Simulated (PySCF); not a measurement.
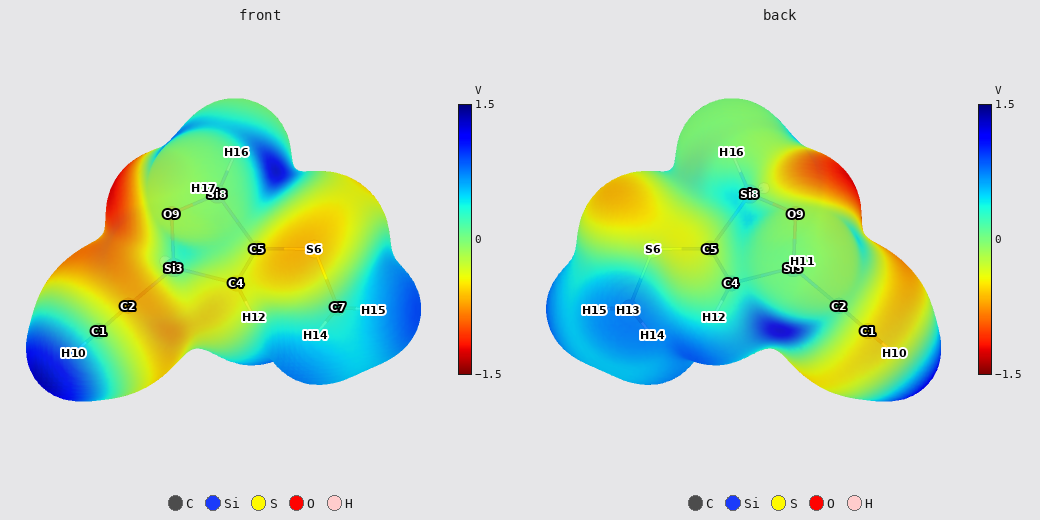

Figure 1: C$_{5}$H$_{8}$OSSi$_{2}$. The electrostatic potential painted on the density surface at 0.001 e/bohr³, seen from the front and from behind; the colour scale runs from red (negative) to blue (positive).

Geometry: GFN2-xTB.

Theory: PySCF 2.14.0, PBE0/pcSseg-1, SCF density, gas phase, non-relativistic.

Input

```
{"job": {"kind": "nmr", "xc": "PBE0", "basis": "pcSseg-1"}, "charge": 0, "multiplicity": 1}
C      3.749242     1.371724    -0.257819
C      2.797635     0.773922    -0.684232
Si     1.316958    -0.116937    -1.345847
C     -0.263259     0.380307    -0.459046
C     -0.783951    -0.621935     0.260276
S     -2.236868    -0.575296     1.232598
C     -2.825119     1.138019     1.048811
Si     0.217087    -2.235278     0.182006
O      1.368131    -1.689655    -0.836615
H      4.586774     1.886469     0.117937
H      1.285454    -0.156828    -2.803599
H     -0.705587     1.363841    -0.517098
H     -3.062465     1.335917     0.007330
H     -2.064548     1.823088     1.412459
H     -3.720057     1.216386     1.657415
H     -0.503335    -3.313274    -0.481705
H      0.836909    -2.568443     1.457218
```

Launched as:

```sh
OMP_NUM_THREADS=1 python probes_run.py task.json out
```

Question: Where is the surface potential most negative and most positive?

Answer: The most negative region (about −1.2 V) lies over O9, the most positive (about +1.3 V) over H10. O9 is a likely acceptor of a hydrogen bond.

Question: How polar is the molecule by this calculation?

Answer: Its dipole moment is 2.40 D.

Run time: the PBE0/pcSseg-1 NMR shielding run behind this (17 atoms in its input) took 52 s of wall time on one thread of Arm Neoverse V2, with a peak memory of 0.96 GiB. The host was shared, so the time is rough.
